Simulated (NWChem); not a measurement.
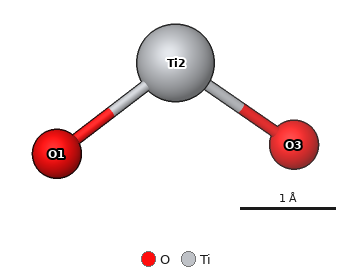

Fig. 1: The input geometry (ball-and-stick view, seen at a tilt; atoms are numbered from 1 in the order of the input). Sticks mark near contacts. Bond lengths as drawn: O–Ti 1.63 Å.

# Energy and gradient calculation, with input and output: TiO$_{2}$

The run: energy and gradient calculation of TiO$_{2}$, SMILES [O]=[Ti]=[O]. Method and program: TPSS/aug-cc-pVDZ, RKS (NWChem 7.3.0).

The run did not end well. The geometry comes from this level: PBE0-D4/def2-TZVP.

### The input
```python
from ase import Atoms
from ase.calculators.nwchem import NWChem

molecule = Atoms(['O', 'Ti', 'O'], positions=[
    [0.921000, 0.928800, 0.444600],
    [0.135000, -0.492000, 0.331600],
    [-1.056100, -0.436800, -0.776200],
])

calc = NWChem(
    label='calc',
    theory='dft',
    memory='2200 mb',
    basis='aug-cc-pVDZ',
    basispar='spherical bse',
    dft={'xc': 'xtpss03 ctpss03', 'mult': '1', 'grid': 'fine', 'convergence': 'energy 1e-08', 'iterations': '100', 'mulliken': None},
)
molecule.calc = calc

forces = molecule.get_forces()
print(f"energy = {molecule.get_potential_energy():.6f} eV")
print("forces (eV/A):")
for s, f in zip(molecule.symbols, forces):
    print(f"{s:2s} {f[0]:10.5f} {f[1]:10.5f} {f[2]:10.5f}")
print("dipole (e A):", molecule.get_dipole_moment().round(4))
```

### File calc.nwi
```
title "calc"

permanent_dir calc

scratch_dir calc

start calc

geometry units angstrom nocenter noautosym noautoz
  O  9.2100000000000004e-01 9.2879999999999996e-01 4.4460000000000000e-01
  Ti 1.3500000000000001e-01 -4.9199999999999999e-01 3.3160000000000001e-01
  O  -1.0561000000000000e+00 -4.3680000000000002e-01 -7.7620000000000000e-01
end

memory 2200 mb

basis spherical bse noprint
   * library aug-cc-pVDZ
end

dft
  xc xtpss03 ctpss03
  mult 1
  grid fine
  convergence energy 1e-08
  iterations 100
  mulliken
end

task dft gradient
```

Run as:
```bash
export ASE_NWCHEM_COMMAND="nwchem PREFIX.nwi > PREFIX.nwo"
python run.py
```

### What the run reported

```csv
quantity,value
outcome,stopped at the time limit
basis functions,105
hardware,"1 thread of Intel Xeon @ 2.50GHz (Skylake/Cascade Lake), 16 GiB of memory available, shared host"
wall time,5.4 min
peak memory,0.078 GiB
```

### Diagnosis

The run was cut off by its time limit, so the output is incomplete.
